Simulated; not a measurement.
**C$_{2}$H$_{7}$NOSi: nudged elastic band (part 2 of 2)**

C$_{2}$H$_{7}$NOSi; UKS LDA/STO-3G. It belongs to a series of runs on one base structure; here: band between the two ends.

Geometry of the input (Å):
```
C  -1.4167  0.0154  0.7175
N  -0.2610  0.5255  -0.0845
Si 1.4242  0.3367  0.5181
C  0.4881  -0.5446  -0.8481
O  0.5711  -0.3510  -2.2583
H  -1.6989  0.7774  1.4680
H  -1.2169  -0.9395  1.2515
H  -2.2847  -0.1463  0.0486
H  1.6089  -0.3497  1.7862
H  2.2025  1.5559  0.3905
H  0.2240  -1.6079  -0.6521
H  0.4363  0.6731  -2.3032
```

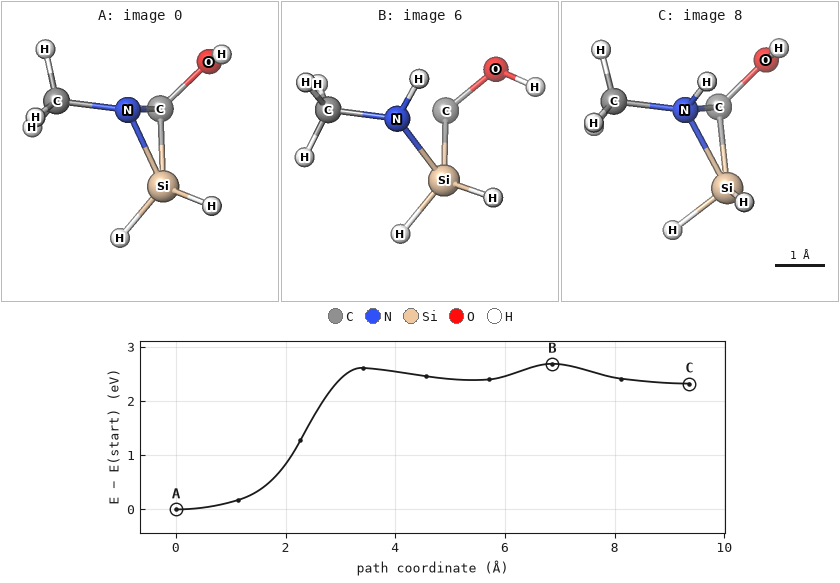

Fig. 1: Images of the last band (counted from 0; ball-and-stick, seen at a tilt) above the energy along the path; the line is a cubic interpolation that uses the forces. The highest image is number 6, 2.689 eV above the start and 0.366 eV above the end (the climbing image); the end lies 2.324 eV above the start. The path is 9.36 Å long. The band converged in 31 iterations.

```
Total energy: -13352.90790699 eV, -490.7103146559 hartree
Atom 0 at    -1.451883    -0.254559     0.873351 Å, force    -0.000410     0.003589    -0.001475 eV/Å
Atom 1 at    -0.467267     0.454928     0.043919 Å, force     0.005148    -0.011089    -0.003942 eV/Å
Atom 2 at     1.285035     0.391929     0.324056 Å, force     0.001899     0.010809     0.000304 eV/Å
Atom 3 at     0.891060    -1.113878    -0.785873 Å, force    -0.006648    -0.005277     0.008825 eV/Å
Atom 4 at     0.990029    -0.864014    -2.125752 Å, force     0.005057     0.003395    -0.007229 eV/Å
Atom 5 at    -1.145170    -0.200060     1.935478 Å, force     0.002708    -0.003915    -0.001077 eV/Å
Atom 6 at    -1.554505    -1.330235     0.609053 Å, force    -0.004751     0.001222    -0.002855 eV/Å
Atom 7 at    -2.447731     0.220882     0.779445 Å, force    -0.000537     0.002347     0.004595 eV/Å
Atom 8 at     1.464640     0.183065     1.750996 Å, force     0.000428     0.000197     0.000629 eV/Å
Atom 9 at     1.806061     1.702273    -0.092719 Å, force    -0.000446     0.000652     0.000282 eV/Å
Atom 10 at    -0.847888     0.771723    -0.872896 Å, force     0.000361    -0.001544    -0.000074 eV/Å
Atom 11 at     1.554520    -0.017254    -2.404957 Å, force    -0.002811    -0.000387     0.002017 eV/Å
Dipole moment:     0.079858     0.516845    -0.084860 e Å
this run last wrote the band of iteration 31 to [file]; this run last wrote the band within `neb.f_tol` of iteration 30 to [file]
```

The last band as extended XYZ (Å, eV, eV/Å)
```
12
Properties=species:S:1:pos:R:3:forces:R:3 image=0 energy=-13355.59730
C    -1.4167    0.0154    0.7175    0.0029  -0.0048  -0.0053
N    -0.2610    0.5255   -0.0845   -0.0161   0.0069   0.0052
Si    1.4242    0.3367    0.5181    0.0021  -0.0041   0.0002
C     0.4881   -0.5446   -0.8481   -0.0135  -0.0109  -0.0006
O     0.5711   -0.3510   -2.2583    0.0055  -0.0004  -0.0084
H    -1.6989    0.7774    1.4680    0.0026   0.0045  -0.0011
H    -1.2169   -0.9395    1.2515    0.0060   0.0026  -0.0022
H    -2.2847   -0.1463    0.0486    0.0014   0.0002  -0.0013
H     1.6089   -0.3497    1.7862   -0.0006   0.0000   0.0018
H     2.2025    1.5559    0.3905    0.0034   0.0010  -0.0015
H     0.2240   -1.6079   -0.6521    0.0075   0.0001   0.0046
H     0.4363    0.6731   -2.3032   -0.0012   0.0049   0.0087
12
Properties=species:S:1:pos:R:3:forces:R:3 image=1 energy=-13355.42337
C    -1.4255   -0.0442    0.8022   -0.0015   0.0199  -0.0262
N    -0.4429    0.6402   -0.1298    0.0515  -0.0383  -0.0056
Si    1.2573    0.4167    0.4818    0.0495  -0.0161   0.0124
C     0.3754   -0.4737   -0.8796   -0.0063  -0.0072   0.0274
O     0.6427   -0.3564   -2.2742   -0.0724   0.0032   0.0083
H    -1.5012    0.5289    1.7455   -0.0419   0.0523  -0.0507
H    -1.1451   -1.0881    1.0628   -0.0196   0.0211   0.0155
H    -2.4305   -0.0746    0.3386    0.0169   0.0209  -0.0866
H     1.4961   -0.1761    1.7839    0.0167  -0.0313   0.0165
H     2.1006    1.5463    0.1414    0.0523  -0.0046   0.0547
H    -0.0498   -1.4829   -0.7089    0.1246  -0.1225   0.0624
H     1.1997    0.5087   -2.3296   -0.1699   0.1026  -0.0281
12
Properties=species:S:1:pos:R:3:forces:R:3 image=2 energy=-13354.32045
C    -1.4158   -0.1086    0.9039    0.1088   0.1200  -0.2385
N    -0.6145    0.7720   -0.1056    0.2610   0.3048  -0.1028
Si    1.0918    0.4749    0.4325    0.0938   0.1300   0.2986
C     0.3955   -0.4400   -0.9776   -0.6193   0.9067   0.2559
O     0.8815   -0.3646   -2.3053   -0.5269   0.3306   0.0584
H    -1.3516    0.3451    1.9152   -0.0084   0.0589  -0.1792
H    -1.0739   -1.1635    1.0148    0.0788   0.1204  -0.1598
H    -2.4916   -0.1469    0.6397    0.1090   0.1020  -0.2663
H     1.4417   -0.0756    1.7220    0.1565  -0.1067   0.1786
H     1.9241    1.5609   -0.0452    0.2674  -0.1118   0.0509
H    -0.4791   -1.0742   -0.9190    0.4124  -1.8568  -0.0859
H     1.7688    0.1653   -2.2414   -0.3329   0.0020   0.1901
12
Properties=species:S:1:pos:R:3:forces:R:3 image=3 energy=-13352.98320
C    -1.4636   -0.1577    1.0155    0.0103   0.0025  -0.0177
N    -0.7292    0.6428   -0.0536   -0.0088  -0.0237   0.0173
Si    1.0574    0.4038    0.2936    0.0066   0.0154   0.0041
C     0.6708   -0.8612   -1.0965    0.0169  -0.0322  -0.0125
O     1.1113   -0.5159   -2.3420    0.0210  -0.0070   0.0039
H    -1.3379    0.3226    2.0030    0.0034  -0.0101   0.0002
H    -1.1185   -1.2114    1.0868    0.0084   0.0062   0.0315
H    -2.5420   -0.1715    0.7687   -0.0099   0.0006  -0.0099
H     1.3736   -0.0473    1.6357    0.0006  -0.0037   0.0024
H     1.8170    1.5938   -0.0667    0.0022  -0.0061  -0.0093
H    -0.6761   -0.2116   -0.8772   -0.0488   0.0482  -0.0120
H     1.9140    0.1582   -2.3331   -0.0019   0.0099   0.0020
12
Properties=species:S:1:pos:R:3:forces:R:3 image=4 energy=-13353.13675
C    -1.5188   -0.1919    1.0767   -0.0347  -0.0172   0.0343
N    -0.7467    0.6223    0.0894    0.0421  -0.0077  -0.0135
Si    1.0106    0.2757    0.1802   -0.0520   0.0073  -0.0231
C     1.1318   -1.1639   -1.1194    0.0984  -0.0659  -0.0206
O     1.5296   -0.6238   -2.2798    0.0514  -0.0334   0.0174
H    -1.2961    0.1798    2.0939    0.0051  -0.0241   0.0135
H    -1.3054   -1.2841    1.0592   -0.0336  -0.0126   0.0020
H    -2.6007   -0.0581    0.8902   -0.0060   0.0164   0.0233
H     1.3660    0.0855    1.5767    0.0000   0.0168  -0.0106
H     1.7132    1.4193   -0.4292   -0.0111  -0.0338  -0.0638
H    -1.0659    0.2789   -0.8632   -0.0648   0.0976   0.0213
H     1.8592    0.4051   -2.2406    0.0054   0.0565   0.0200
12
Properties=species:S:1:pos:R:3:forces:R:3 image=5 energy=-13353.19780
C    -1.5406   -0.2317    0.9638   -0.0348   0.0067   0.0272
N    -0.7056    0.7739    0.2509   -0.0213   0.0455   0.0123
Si    1.0173    0.3533    0.2131   -0.0202  -0.0148  -0.0145
C     1.2173   -1.2763   -0.8510    0.0386  -0.0297  -0.0099
O     1.5586   -0.9161   -2.0911    0.0698   0.0193  -0.0212
H    -1.1973   -0.2991    2.0126   -0.0037   0.0013   0.0134
H    -1.5137   -1.2597    0.5360   -0.0014   0.0189  -0.0042
H    -2.5948    0.1037    0.9680   -0.0178  -0.0002   0.0283
H     1.4776    0.3027    1.5919   -0.0027  -0.0100  -0.0203
H     1.6717    1.4126   -0.5729   -0.0102  -0.0599  -0.0512
H    -1.0794    0.8435   -0.7345   -0.0273  -0.0021   0.0203
H     1.7658    0.1381   -2.2527    0.0310   0.0250   0.0198
12
Properties=species:S:1:pos:R:3:forces:R:3 image=6 energy=-13352.90789
C    -1.4519   -0.2546    0.8734   -0.0004   0.0036  -0.0015
N    -0.4673    0.4549    0.0439    0.0051  -0.0111  -0.0039
Si    1.2850    0.3919    0.3241    0.0019   0.0108   0.0003
C     0.8911   -1.1139   -0.7859   -0.0066  -0.0053   0.0088
O     0.9900   -0.8640   -2.1258    0.0051   0.0034  -0.0072
H    -1.1452   -0.2001    1.9355    0.0027  -0.0039  -0.0011
H    -1.5545   -1.3302    0.6091   -0.0048   0.0012  -0.0029
H    -2.4477    0.2209    0.7794   -0.0005   0.0023   0.0046
H     1.4646    0.1831    1.7510    0.0004   0.0002   0.0006
H     1.8061    1.7023   -0.0927   -0.0004   0.0007   0.0003
H    -0.8479    0.7717   -0.8729    0.0004  -0.0015  -0.0001
H     1.5545   -0.0173   -2.4050   -0.0028  -0.0004   0.0020
12
Properties=species:S:1:pos:R:3:forces:R:3 image=7 energy=-13353.18180
C    -1.3522   -0.2185    0.7672    0.0195  -0.0030  -0.0177
N    -0.2248    0.1949   -0.1363    0.0240  -0.0345  -0.0150
Si    1.5514    0.2253    0.4256    0.0253  -0.0079   0.0111
C     0.6430   -1.0689   -0.7702   -0.0168  -0.0008   0.0066
O     0.7786   -0.9059   -2.1464   -0.0188  -0.0044   0.0024
H    -1.2148    0.1900    1.7872   -0.0067   0.0428  -0.0163
H    -1.3402   -1.3234    0.8157    0.0300  -0.0062   0.0264
H    -2.3232    0.1221    0.3654    0.0120  -0.0189  -0.0510
H     1.4342   -0.0176    1.8582   -0.0054  -0.0084   0.0140
H     1.7711    1.6755    0.2740   -0.0146   0.0089   0.0400
H    -0.5381    0.9731   -0.7896    0.0307   0.0204  -0.0011
H     0.8919    0.0981   -2.4167   -0.0792   0.0118   0.0006
12
Properties=species:S:1:pos:R:3:forces:R:3 image=8 energy=-13353.27352
C    -1.3207   -0.1412    0.7232   -0.0075  -0.0036   0.0050
N    -0.1346    0.1905   -0.1326   -0.0018  -0.0078  -0.0059
Si    1.6588    0.1014    0.4426    0.0083  -0.0031  -0.0008
C     0.6141   -1.0311   -0.8247    0.0017   0.0124  -0.0038
O     0.6588   -0.8320   -2.1995   -0.0029  -0.0021   0.0192
H    -1.5116    0.6733    1.4483    0.0012  -0.0058  -0.0017
H    -1.0803   -1.0737    1.2634   -0.0039   0.0071   0.0052
H    -2.2210   -0.3047    0.1004    0.0065   0.0010  -0.0013
H     1.4961   -0.3971    1.8042    0.0016   0.0018  -0.0064
H     1.8132    1.5632    0.6070   -0.0053  -0.0074   0.0008
H    -0.3725    1.0203   -0.7684    0.0001   0.0024  -0.0065
H     0.4765    0.1758   -2.4297    0.0021   0.0052  -0.0038
```

Results in brief

| quantity | value |
| --- | --- |
| outcome | converged |
| highest image above the start | 2.689 eV |
| highest image above the end | 0.366 eV |
| wall time | 6.3 min |
| peak memory | 0.11 GiB |

Whether the highest image is a saddle point, and of what order, was not checked.

Hardware: one thread of Arm Neoverse V2. The host was shared with other jobs. The program was a development build.
